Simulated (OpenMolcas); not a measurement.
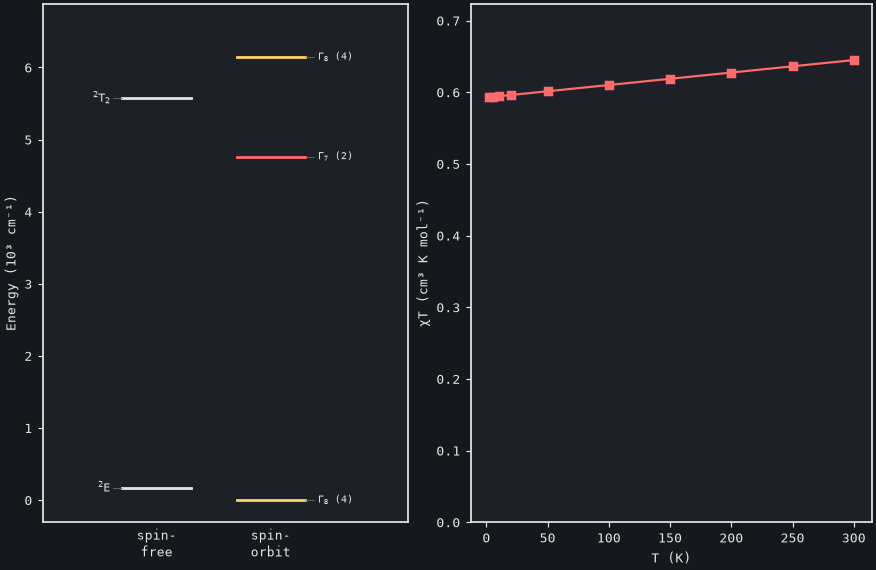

Levels of a 3d ion of charge +2 as a dopant in KCdF₃, a cluster with its 6 nearest F⁻ at 2.151 Å (octahedron) embedded in model potentials and point charges; the geometry was set, not optimised. Labels give the representation in O, Td, D4 or D3 as the site allows (double group for half-integer spin) where it could be assigned and, in brackets, the degeneracy; spin-free states, where drawn, share the zero of the spin-orbit levels. The calculation used state-averaged SS-CASPT2, IPEA shift 0.25, imaginary shift 0.1 hartree, the open shell active, basis ANO-RCC-VTZP on the metal and ANO-RCC-VDZP on the ligands, DKH2 scalar Hamiltonian, spin-orbit coupling by RASSI with atomic mean-field integrals (OpenMolcas). Powder susceptibility by Van Vleck's formula.

Q: Which ion is the dopant?

A: Cu²⁺ (3d⁹). The ground level is Γ₈, 4-fold degenerate, 100 % from states of spin multiplicity 2. The next level lies at 4,760 cm⁻¹ (Γ₇). The lowest spin-free state is ²E, from the free-ion D term; of the same spin there follows at 5,410 cm⁻¹ (²T₂) above it. A ligand-field fit to the spin-free states gives |10Dq| = 5,410 cm⁻¹. χT is 0.593 cm³ K mol⁻¹ at 2 K and 0.645 at 300 K, an effective moment of 2.27 μB.

Known limits: orbital doublet at a regular site, Jahn-Teller distortion not allowed for; single d shell for a late 3d ion, CASPT2 field may be too large; the geometry is set by hand, with no relaxation and no charge compensation.

The OpenMolcas run behind this (15 atoms in its input) took 25 s on one thread of Arm Neoverse V1. The command was `OMP_NUM_THREADS=1 MOLCAS_MEM=2457 MOLCAS_PROJECT=a pymolcas a.inp > a.log`. The host was shared, so the time is rough.
